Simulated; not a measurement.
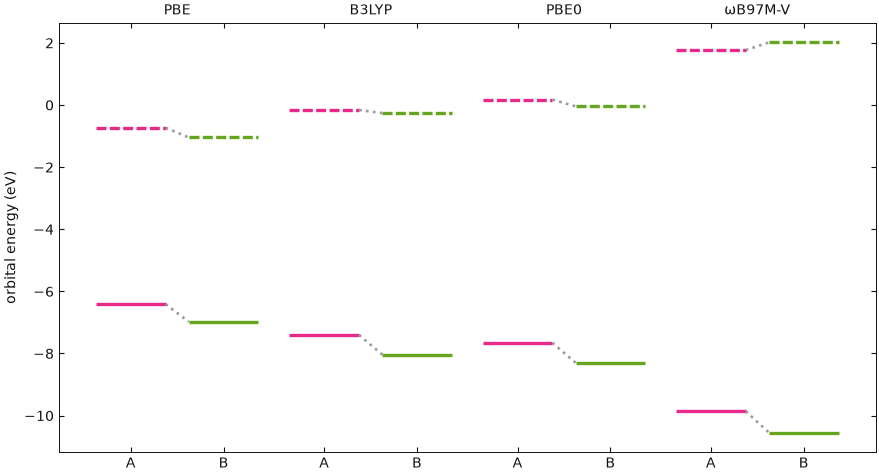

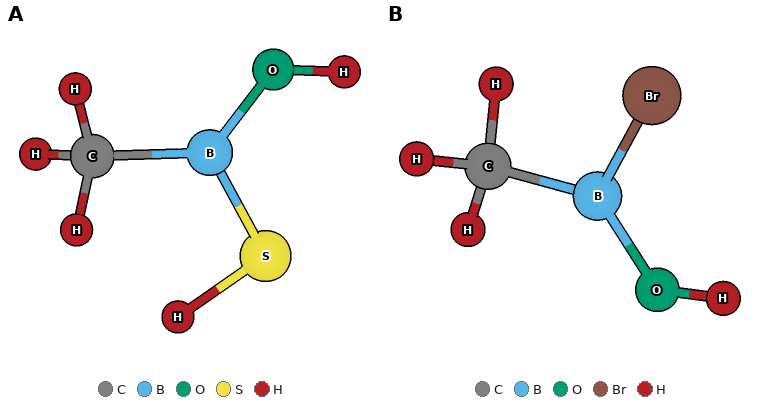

One change: A, CH₅BOS (SMILES CB(O)S), becomes B, CH₄BBrO (SMILES CB(O)Br). SH on B is replaced by Br. HOMO (solid) and LUMO (dashed) computed in def2-TZVPP at PBE0-D4/def2-TZVP geometries, both minima by their frequencies, gas phase. Empty levels above zero depend strongly on the basis.

What does the change do to HOMO and LUMO?

PBE: the HOMO falls by 0.57 eV, the LUMO falls by 0.31 eV, and the separation goes from 5.68 to 5.94 eV. B3LYP: the HOMO falls by 0.63 eV, the LUMO falls by 0.10 eV, and the separation goes from 7.24 to 7.78 eV. PBE0: the HOMO falls by 0.64 eV, the LUMO falls by 0.21 eV, and the separation goes from 7.83 to 8.26 eV. ωB97M-V: the HOMO falls by 0.69 eV, the LUMO rises by 0.25 eV, and the separation goes from 11.63 to 12.56 eV.

Do the functionals agree on the effect?

Not on every direction; the HOMO shift lies between −0.69 and −0.57 eV and the LUMO shift between −0.31 and 0.25 eV, while the separations themselves differ by up to 6.6 eV between functionals.
